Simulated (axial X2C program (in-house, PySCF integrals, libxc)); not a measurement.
# Relativistic diatomic calculation, with input and output: GaO

GaO. The reference is closed-shell GaO⁺; the roots are the vertical energy changes on adding an electron to it, which gives states of GaO. The distance is the PBE0 minimum at charge 0. Computed at this level: EOM-EA-CCSD, two-component X2C with atomic mean-field Coulomb and Gaunt terms, Ga dyall-acv3z, O dyall-av3z (cores contracted) (axial X2C program (in-house, PySCF integrals, libxc)).

## Input file
```
{"zs": [31, 8], "q": 0, "bas": ["dyall-acv3z", "dyall-av3z"], "r0": 1.74, "eom": "ea", "thr": -2.0, "nmax": 92, "grid": [1, 0.96, 1.045, 0.92, 1.09, 1.15]}
```

The line is the task of a batch: nuclear charges, charge, bases, a first guess of the distance and further settings. This report covers the levels named above. The log is that of the reference distance 1.701 Å.

Hardware: 1 thread of Arm Neoverse V2, 24 GiB of memory available, shared host.

Launched within a batch (the task file carries these settings):
```bash
python <driver script> task.json out
```

## Output
```
two-component X2C + atomic mean field  HF
basis functions 178  fitting functions 986  grid points 5076
iter        total energy     max residual
   1      -2016.130943962     1.62e-01
   2      -2016.161128838     1.04e-02
   3      -2016.163407029     8.22e-03
   4      -2016.164327119     3.09e-03
   5      -2016.164996737     2.17e-03
   6      -2016.165668599     1.64e-03
   7      -2016.165926264     1.59e-03
   8      -2016.166130887     1.55e-03
   9      -2016.166482479     1.52e-03
  10      -2016.167316258     1.21e-03
  11      -2016.167864716     8.01e-04
  12      -2016.168172189     1.22e-03
  13      -2016.167960626     9.90e-04
  14      -2016.168197818     5.04e-04
  15      -2016.168217019     1.02e-04
  16      -2016.168219350     4.05e-06
  17      -2016.168219348     6.09e-06
  18      -2016.168219352     7.05e-07
  19      -2016.168219352     8.29e-07
converged
one-electron -2952.84871605  Coulomb 942.65034941  exact exchange -82.47338602  xc functional 0.00000000  nuclear repulsion 77.15223299  atomic mean-field constant -0.64869967
correlated 18  virtual 292  natural virtual 84  E(MP2) -0.770596062  MP2 remainder -0.174549872
iter   CCSD correlation   residual
   1     -0.549719044   2.01e-01
   2     -0.570738340   1.22e-01
   3     -0.583815456   6.77e-02
   4     -0.584038186   2.79e-02
   5     -0.585588999   1.50e-02
   6     -0.585826857   6.18e-03
   7     -0.585858243   4.23e-03
   8     -0.585873648   3.20e-03
   9     -0.585872872   2.95e-03
  10     -0.585918851   2.75e-03
  11     -0.585919601   2.54e-03
  12     -0.585973195   2.27e-03
  13     -0.585980605   1.95e-03
  14     -0.585979519   1.30e-03
  15     -0.586003147   7.02e-04
  16     -0.586021233   4.27e-04
  17     -0.586026721   2.42e-04
  18     -0.586040327   1.58e-04
  19     -0.586036596   7.73e-05
  20     -0.586038518   4.33e-05
  21     -0.586037180   2.54e-05
  22     -0.586036912   1.62e-05
  23     -0.586037014   1.09e-05
  24     -0.586037058   8.02e-06
  25     -0.586036997   5.26e-06
  26     -0.586036931   4.10e-06
  27     -0.586036743   2.46e-06
  28     -0.586036768   1.51e-06
  29     -0.586036732   1.07e-06
  30     -0.586036750   6.83e-07
(T) -0.017864205452030362  T1 0.0782  D1 0.1975  max T2 0.213
EOM-EA-CCSD roots
2*Omega      energy/Eh   energy/eV  one-particle weight
    1      -0.36443064     -9.9167      0.931
    1      -0.23959938     -6.5198      0.038
    1      -0.20665760     -5.6234      0.934
    1      -0.14665987     -3.9908      0.165
    1      -0.12633114     -3.4376      0.000
    3      -0.23521718     -6.4006      0.028
    3      -0.20549553     -5.5918      0.933
    3      -0.12219600     -3.3251      0.001
    3      -0.07906484     -2.1515      0.071
    5      -0.11281635     -3.0699      0.001
    5      -0.06345533     -1.7267      0.005
    7      -0.06593865     -1.7943      0.000
```

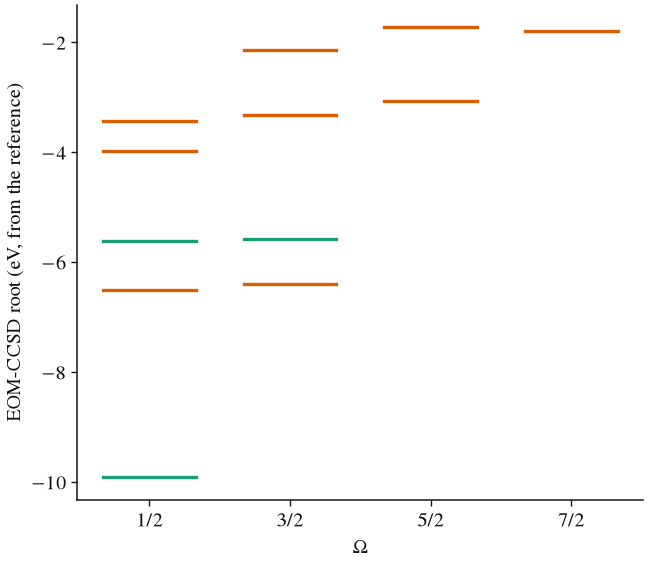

EOM-CCSD roots by Ω at 1.70 Å; roots whose one-particle weight is under 0.8 have the second colour. The lowest has Ω = 1/2 and lies at −9.917 eV, with one-particle weight 0.93. 9 of the 12 roots are less well described at this level.

## Summary

```tsv
quantity	value
outcome	converged
HF energy of the reference GaO⁺	−2016.16822 hartree
MP2 energy of the reference GaO⁺	−2016.93882 hartree
CCSD energy of the reference GaO⁺ (with the MP2 share of the virtual spinors left out of the coupled-cluster step)	−2016.92881 hartree
CCSD(T) energy of the reference GaO⁺	−2016.94667 hartree
T1 diagnostic (spinor form; for a closed shell √2 times the usual value)	0.078
wall time	35 s
peak memory	1.1 GiB
```
